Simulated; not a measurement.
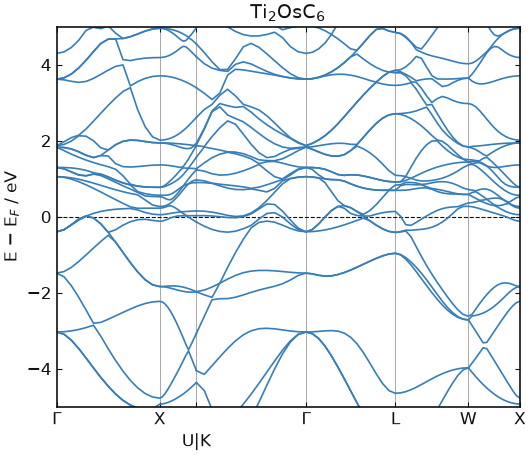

Band structure. Energies are counted from the Fermi level.

Question: What lattice type does the k path imply?

Answer: A face-centred cubic lattice: the path Γ–X–U|K–Γ–L–W–X runs through the special points of its Brillouin zone.

The input:

```
crystal:
  lattice:
    - [0.0, 3.3531238965, 3.3531238965]
    - [3.3531238965, 0.0, 3.3531238965]
    - [3.3531238965, 3.3531238965, 0.0]
  atoms:
    - { symbol: Ti, position: [0.25, 0.25, 0.25] }
    - { symbol: Ti, position: [0.75, 0.75, 0.75] }
    - { symbol: Os, position: [0.5, 0.5, 0.5] }
    - { symbol: C, position: [0.8129186715, 0.1870813285, 0.1870813285] }
    - { symbol: C, position: [0.1870813285, 0.8129186715, 0.8129186715] }
    - { symbol: C, position: [0.1870813285, 0.8129186715, 0.1870813285] }
    - { symbol: C, position: [0.8129186715, 0.1870813285, 0.8129186715] }
    - { symbol: C, position: [0.1870813285, 0.1870813285, 0.8129186715] }
    - { symbol: C, position: [0.8129186715, 0.8129186715, 0.1870813285] }
basis:
  ecutwfc: 420
kpoints:
  mp_grid: { grid: [10, 10, 10] }
  band_path:
    path:
      - [[0.0, 0.0, 0.0], [0.5, 0.0, 0.5], [0.625, 0.25, 0.625]]
      - [[0.375, 0.375, 0.75], [0.0, 0.0, 0.0], [0.5, 0.5, 0.5], [0.5, 0.25, 0.75], [0.5, 0.0, 0.5]]
    npoints: 14
hamiltonian:
  xc: pbe
scf:
  occupations: { method: gaussian, width: 0.1 }
  n_extra_bands: 22
output:
  forces: true
  stress: true
  eigenvalues: true
  populations: true
  dos: { projected: true, de: 0.02, nscf_kmesh: { grid: [15, 15, 15] } }
  bader: true
  write_density: true
  write_potential: true
  elf: true
  volumetric_format: npy
```

Command:
```bash
dft run input.yaml --threads 1 --pin off --max-ram 2048MiB --backend cpu --events-out ev --progress --plain --runs-dir out
```

Question: Metal, semiconductor or insulator?

Answer: A metal: bands cross the Fermi level along this path.

Question: By band count a gap could open at this filling. What closes it?

Answer: The last band that the electron count would fill rises to 0.27 eV above the Fermi level at W, leaving holes there, and the next band dips to 0.40 eV below it at Γ, holding electrons: an overlap of 0.67 eV.

Question: Which levels at L lie nearest to the Fermi level?

Answer: At L the nearest levels lie 0.41 eV below and 0.14 eV above the Fermi level.

The structure is an invented one, so it need not be a known or stable phase. Spin-orbit coupling is left out, which matters for Os.

The PBE single point behind this (9 atoms in its input) took 59 s on one thread of Intel Xeon 6975P-C (Granite Rapids), with a peak memory of 0.61 GiB. The host was shared, so the time is rough. The program was a development build.
